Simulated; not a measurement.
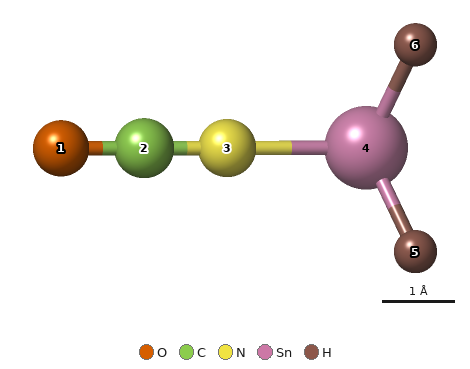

The structure (ball-and-stick view, seen on its broad side; atoms are numbered from 1 in the order of the input). Sticks mark near contacts. Bond lengths as drawn: C–N 1.18 Å, C–O 1.18 Å, H–Sn 1.74 Å and N–Sn 1.99 Å.

# Frequency calculation of CH₂NOSn

System: CH₂NOSn, multiplicity 2, SMILES O=C=[N][SnH2].
Method: HF/3-21G, UHF.

The geometry was optimised with HF/3-21G. Figures and captions count atoms from 1; the log counts them from 0 in places.

## Input file
```yaml
crystal:
  periodic: [false, false, false]
  atoms:
    - {symbol: O, position_ang: [1.835560, -1.958425, 1.235301]}
    - {symbol: C, position_ang: [1.047520, -1.251797, 0.721424]}
    - {symbol: "N", position_ang: [0.259935, -0.544769, 0.207700]}
    - {symbol: Sn, position_ang: [-1.118049, 0.584682, -0.673483]}
    - {symbol: H, position_ang: [-0.350027, 1.344529, -2.039336]}
    - {symbol: H, position_ang: [-1.632841, 1.761880, 0.502093]}
basis:
  gaussian:
    orbitals: 3-21G.json
magnetization:
  spin_polarized: true
  initial_magnetization: 1
hamiltonian:
  xc: hf
phonons:
  temperatures:
    t_min: 298.15
    t_max: 298.15
    t_step: 1
```

Hardware: 1 thread of AMD EPYC (Zen 5), 16 GiB of memory available, shared host.

Launch command:
```bash
dft run in.yaml --threads 1 --pin off --max-ram 3480MiB --events-out events.jsonl --progress --plain --runs-dir runs
```

## Output
```
Functional definition: HF
  name "HF"
  exchange = exact_x
  correlation = 0
869 factors; integrals over basis functions are off by at most 1.1e-4 eV
mean field evaluation 1: about -167730.8486 eV, gradient 2.4e1 eV
mean field evaluation 2: about -167730.9900 eV, gradient 2.4e1 eV
mean field evaluation 4: about -167733.3230 eV, gradient 1.9e0 eV
mean field evaluation 8: about -167733.3640 eV, gradient 1.4e-1 eV
mean field -167733.36467720 eV, -6164.0874581290 hartree, gradient 8.2e-5 eV, S^2 0.751962; 0 other end points of the search recorded, 0 dependent functions left out
the calculation of the forces begins
reference -167733.36467720 eV, -6164.0874581290 hartree; 37, 36 occupied and 27, 28 virtual orbitals, 869 factors
these checks for a lower state are left out or cut short: stability, starts, cluster_reference, orbital_swaps, neighbouring_geometries, increment
869 factors; integrals over basis functions are off by at most 1.1e-4 eV
mean field evaluation 16: about -167733.3645 eV, gradient 1.4e-3 eV
mean field -167733.36453441 eV, -6164.0874528817 hartree, gradient 2.1e-6 eV, S^2 0.751965; 0 other end points of the search recorded, 0 dependent functions left out
[... from here on the field's lines of each further geometry are left out, up to the last ...]
the calculation of the forces begins
reference -167733.36465494 eV, -6164.0874573112 hartree; 37, 36 occupied and 27, 28 virtual orbitals, 869 factors
these checks for a lower state are left out or cut short: stability, starts, cluster_reference, orbital_swaps, neighbouring_geometries, increment
869 factors; integrals over basis functions are off by at most 1.1e-4 eV
mean field -167733.36465429 eV, -6164.0874572872 hartree, gradient 2.8e-6 eV, S^2 0.751957; 0 other end points of the search recorded, 0 dependent functions left out
the calculation of the forces begins
reference -167733.36465429 eV, -6164.0874572872 hartree; 37, 36 occupied and 27, 28 virtual orbitals, 869 factors
Total energy: -167733.36467720 eV, -6164.0874581290 hartree
Atom 0 at     1.835560    -1.958425     1.235301 Å, force     0.000036    -0.000169     0.000106 eV/Å
Atom 1 at     1.047520    -1.251797     0.721424 Å, force     0.000082    -0.000092    -0.000047 eV/Å
Atom 2 at     0.259935    -0.544769     0.207700 Å, force    -0.000291     0.000957    -0.000454 eV/Å
Atom 3 at    -1.118049     0.584682    -0.673483 Å, force    -0.000335    -0.000467     0.000190 eV/Å
Atom 4 at    -0.350027     1.344529    -2.039336 Å, force     0.000370    -0.000162     0.000085 eV/Å
Atom 5 at    -1.632841     1.761880     0.502093 Å, force     0.000137    -0.000067     0.000120 eV/Å
Dipole moment:    -0.667062     0.359498    -0.395832 e Å
Vibrations: 140.98 147.24 433.84 557.12 640.95 703.52 706.11 747.25 1540.85 1959.86 1967.56 2498.45 cm⁻¹, zero-point energy 0.746616 eV
```

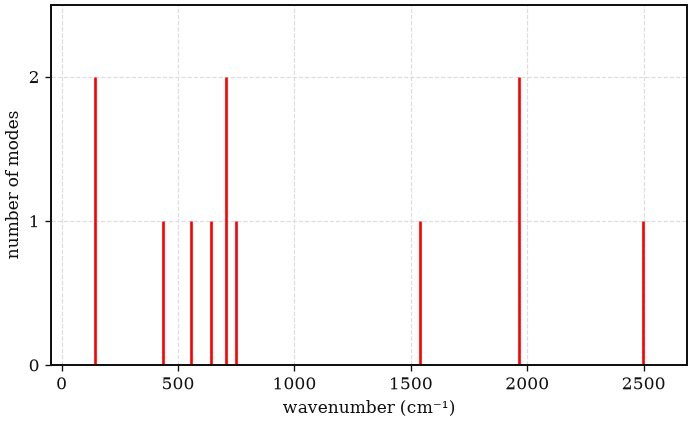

Harmonic vibrational wavenumbers from the force constants; neighbouring modes closer than 11 cm⁻¹ are counted in one stick. 12 modes from 141 to 2498 cm⁻¹, none imaginary.

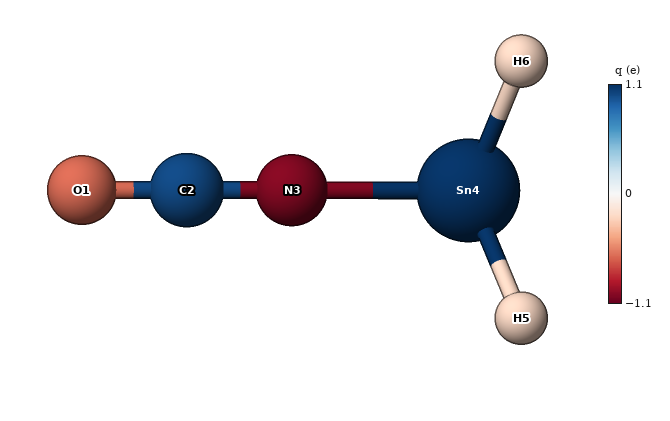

Mulliken charges, as the colour of each atom (ball-and-stick view, seen on its broad side; atoms are numbered from 1 in the order of the input; Mulliken charges depend strongly on the basis). By element: O −0.61, C +0.99, N −1.00, Sn +1.07 and H −0.22 e.

## Results in brief

```json
{"quantity": "outcome", "value": "converged"}
{"quantity": "total energy", "value": "−6164.087458 hartree"}
{"quantity": "basis functions", "value": "64"}
{"quantity": "largest force", "value": "0.001 eV/Å"}
{"quantity": "⟨S²⟩", "value": "0.752"}
{"quantity": "zero-point energy", "value": "0.027438 hartree"}
{"quantity": "dipole moment", "value": "4.11 D"}
{"quantity": "wavenumbers, lowest and highest", "value": "141 and 2498 cm⁻¹"}
{"quantity": "wall time", "value": "27 s"}
{"quantity": "peak memory", "value": "0.2 GiB"}
```
